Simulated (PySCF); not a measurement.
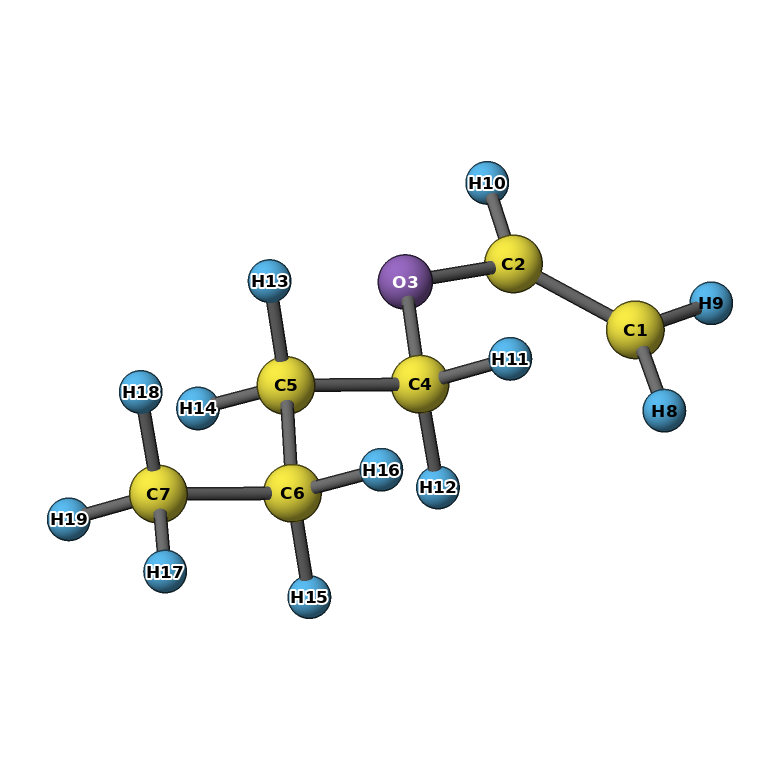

The questions are on isotropic NMR shieldings of the H atoms. The computed structure is the end point of a GFN2-xTB optimisation. No frequency run is at hand to confirm it as a minimum. Level of theory: GIAO PBE0/pcSseg-1 NMR shielding, non-relativistic, gas phase (PySCF 2.14.0).

List the isotropic NMR shieldings of the H atoms.

```csv
atom,σ (ppm)
H8,27.68
H9,27.60
H10,24.93
H11,28.12
H12,28.11
H13,29.99
H14,29.99
H15,30.48
H16,30.49
H17,30.38
H18,30.68
H19,30.68
```

The PBE0/pcSseg-1 NMR shielding run behind this (19 atoms in its input) took 23 s on one thread (processor not recorded).
